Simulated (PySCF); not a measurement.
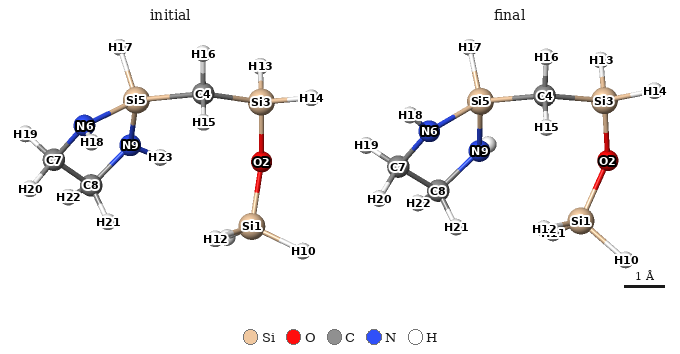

The structure of C3H14N2OSi3 before (left) and after (right) a relaxation, at one scale.

A ball-and-stick model, seen at a tilt.

The start comes from GFN2-xTB. Its atoms were then displaced at random by about 0.01 Å.

The calculation used PBE0-D3(BJ)/def2-SVP geometry optimisation, gas phase (PySCF 2.14.0, density-fitted response routines). 

> Describe what moved and what it gained.

The largest move after the best rigid fit is that of H18, 0.88 Å. Largest moves by element: H 0.88 Å, Si 0.31 Å, N 0.27 Å, C 0.23 Å, O 0.16 Å. Some distances before and after: C4–Si5 1.932 → 1.870 Å, Si1–H10 1.435 → 1.496 Å, Si5–N9 1.692 → 1.746 Å, O2–Si3 1.630 → 1.658 Å. Bond angles that change, for instance: Si1–O2–Si3 154.6° → 143.4°, N6–Si5–H17 107.9° → 117.1°, O2–Si1–H11 103.7° → 111.5°. Among other motions, torsion angles change about O2–Si3 by about 30°, Si1–O2 by about 25°. The energy falls by 48.1 kJ/mol in 32 geometry steps.

Cost: the PBE0-D3(BJ)/def2-SVP geometry optimisation behind this (23 atoms in its input) needed 31 min on one thread of Intel Xeon at 2.5 GHz, with a peak memory of 0.95 GiB. The host was shared with other jobs, which can slow a run.
